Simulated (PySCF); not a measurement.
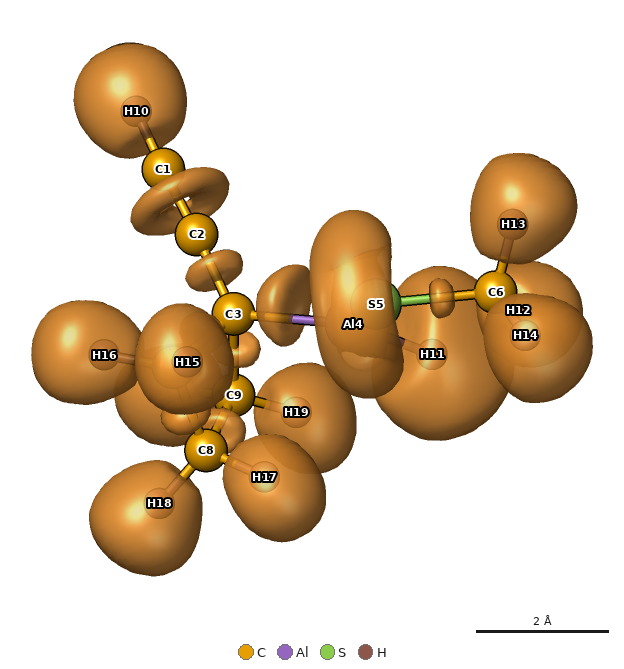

The picture shows: C7H11AlS (SMILES C#C[C]1([AlH][S]C)CCC1). Isosurface of the ELF at 0.85 (orange), seen at a tilt. Core shells and regions of very low density are left out.

Geometry: GFN2-xTB.

Theory: PBE0/pcSseg-1, SCF density, gas phase, non-relativistic in PySCF.

```xyz
20

C    -1.7015    3.1129    0.0957
C    -1.3280    1.9750    0.0286
C    -0.9256    0.5993   -0.0385
Al    0.9523   -0.0463   -0.3731
S     2.4138   -0.4042    1.2341
C     3.8847   -0.4552    0.1400
C    -1.4033   -0.3128    1.1293
C    -1.6956   -1.3896    0.0858
C    -1.7353   -0.3148   -0.9991
H    -1.9948    4.1184    0.1527
H     1.3832   -0.4171   -1.8109
H     3.5849   -0.4873   -0.9104
H     4.4869    0.4280    0.3312
H     4.4491   -1.3479    0.3895
H    -0.6663   -0.5614    1.9025
H    -2.3060    0.0676    1.6058
H    -0.8181   -2.0404   -0.0518
H    -2.5786   -2.0100    0.2255
H    -1.2665   -0.5659   -1.9572
H    -2.7406    0.0622   -1.1828
```

Q: Describe the localisation domains.

A: The ELF exceeds this value in one region between bonded Al–C atoms (shared pairs), six regions between bonded C–C atoms (shared pairs), one region between bonded C–S atoms (shared pairs), eleven regions around hydrogen nuclei and one region on S in which the atom's valence shell and bonds are merged.

Values along some short contacts:
C–C (1.20 Å): the ELF peaks at about 0.85 between the atoms (a short, multiple covalent bond). C–S (1.83 Å): the ELF peaks at about 0.90 between the atoms: a shared electron pair.

The PBE0/pcSseg-1 NMR shielding run behind this (20 atoms in its input) needed 1.7 min of wall time on one thread of Arm Neoverse N1, with a peak memory of 0.98 GiB. The host was shared with other jobs, which can slow a run.
